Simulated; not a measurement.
**C2H4Ga2: density, localisation and related maps**

The calculation's input:

```
basis:
  gaussian: {orbitals: def2-TZVPD}
crystal:
  periodic: [false, false, false]
  atoms:
    - symbol: C
      position_ang: [-0.150416, 1.613031, 1.127196]
    - symbol: C
      position_ang: [-0.601156, 0.158197, 0.911790]
    - symbol: Ga
      position_ang: [-2.572625, 0.875542, 1.072278]
    - symbol: Ga
      position_ang: [1.821083, 0.895430, 0.968330]
    - symbol: H
      position_ang: [-0.375638, 2.048467, 2.124310]
    - symbol: H
      position_ang: [-0.419055, 2.328843, 0.320996]
    - symbol: H
      position_ang: [-0.376452, -0.276979, -0.085529]
    - symbol: H
      position_ang: [-0.332020, -0.557802, 1.717694]
hamiltonian: {xc: pbe0}
output: {forces: true, orbitals: {seedname: orbitals}}
```

Run with:

```sh
dft run input.yaml --threads 2 --pin off --max-ram 4350MiB --events-out events.jsonl --progress --plain --runs-dir runs
```

Geometry: PBE-D3(BJ)/def2-SVP.

Theory: isolated molecule in a Gaussian basis; Kohn-Sham density functional theory, functional PBE0.

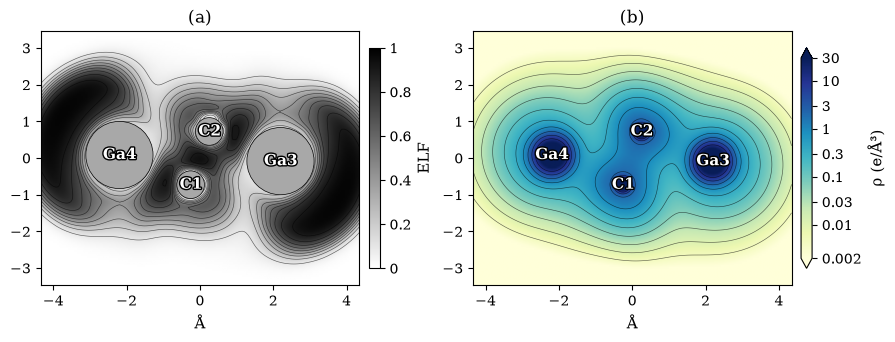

Figure 1. (a) ELF; (b) total electron density on the plane of atoms C2, C1 and Ga4. Grey discs cover the atomic cores in the ELF map.

**What do the fields say about this system?**

- The section cuts through C and Ga sites.
- C–C (1.54 Å): ρ at the midpoint is about 1.5 e/Å³; the ELF peaks at about 0.95 between the atoms, as expected for a covalent bond.
- C–Ga (2.10 Å): ρ is about 0.58 e/Å³ halfway; the ELF peaks at about 0.90 in the valence shell of C, 0.7 Å from its nucleus, and is about 0.50 at the midpoint.

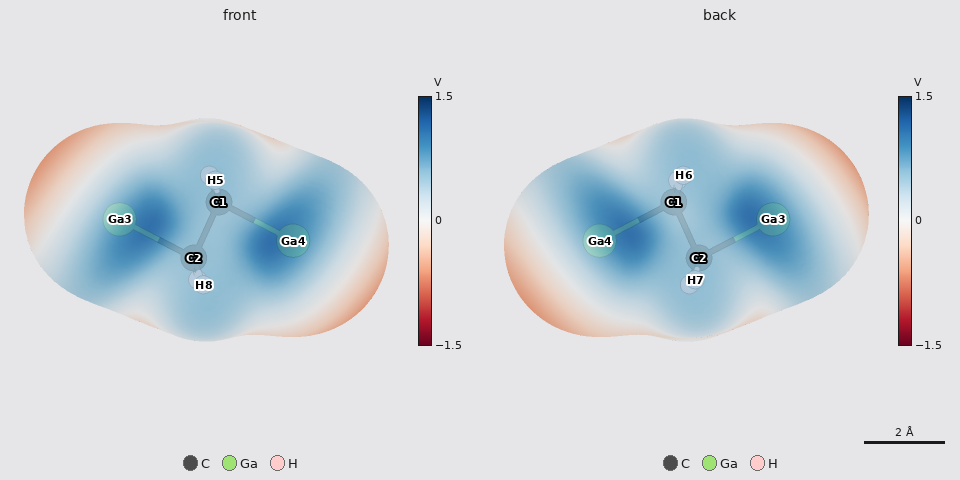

Figure 2. The molecular electrostatic potential painted on the density surface at 0.001 e/bohr³, seen from the front and from behind; the colour scale runs from red (negative) to blue (positive).

**Which sites attract a positive test charge, and which a negative one?**

A positive charge is drawn to the negative regions and a negative charge to the positive ones. The most negative region (about −0.6 V) lies over H8, the most positive (about +1.1 V) over Ga3 and Ga4.

**What dipole moment does the calculation give?**

Its dipole moment is zero.

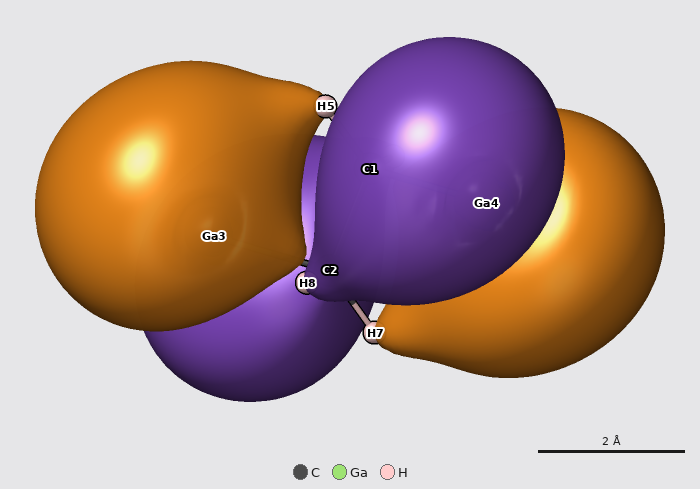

Figure 3. One frontier orbital at ±0.05 Å⁻³ᐟ² (orange and purple are the two phases), seen at a tilt.

**Which orbital is it: HOMO or LUMO?**

The LUMO, at −1.57 eV. Its weight (Hirshfeld) is mainly on Ga4 (about 45 %) and Ga3 (about 45 %); it is gerade (even under inversion).

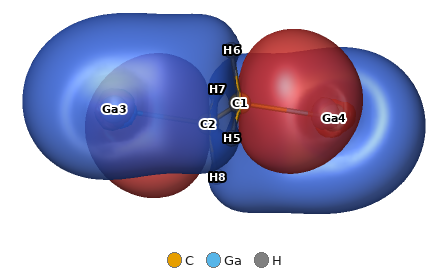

Figure 4. One frontier orbital at ±0.05 Å⁻³ᐟ² (red and blue are the two phases), seen from one side.

**Which orbital is it: HOMO or LUMO?**

The HOMO, at −5.16 eV. By Hirshfeld shares it lies mainly on Ga4 (about 25 %), Ga3 (about 25 %), C2 (about 20 %) and C1 (about 20 %); it is gerade (even under inversion).

Cost: the run behind this (8 atoms in its input) took 7.8 s (wall time) on 2 threads of Intel Xeon 6975P-C (Granite Rapids). The host was shared, so the time is rough. The program was a development build.
